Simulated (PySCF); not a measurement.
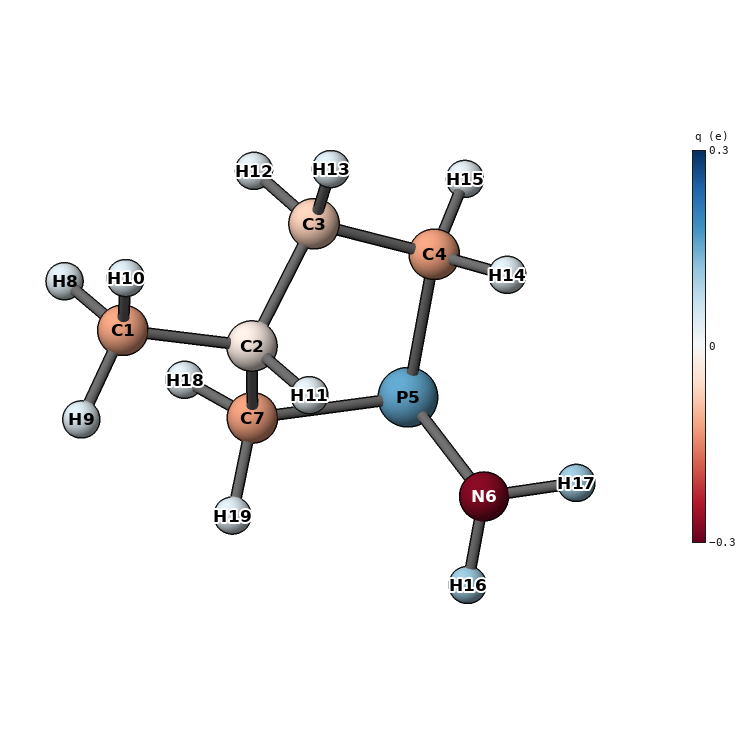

Atoms are coloured by their Hirshfeld charges. The computed structure is the end point of a GFN2-xTB optimisation. No frequency run is at hand to confirm it as a minimum. Level of theory: PBE0/pcSseg-1, gas phase (PySCF 2.14.0).

Give the Hirshfeld charges atom by atom.

```tsv
atom	value (e)
C1	−0.12
C2	−0.03
C3	−0.07
C4	−0.12
P5	0.16
N6	−0.27
C7	−0.12
H8	0.04
H9	0.04
H10	0.04
H11	0.03
H12	0.03
H13	0.04
H14	0.04
H15	0.03
H16	0.11
H17	0.11
H18	0.03
H19	0.04
```

The geometry is semi-empirical. Around P such bond lengths and angles can be off by a tenth of an ångström or more and by several degrees, and values that hang on the shape move with them.

Cost: the PBE0/pcSseg-1 NMR shielding run behind this (19 atoms in its input) took 1.9 min (wall time) on one thread (processor not recorded).
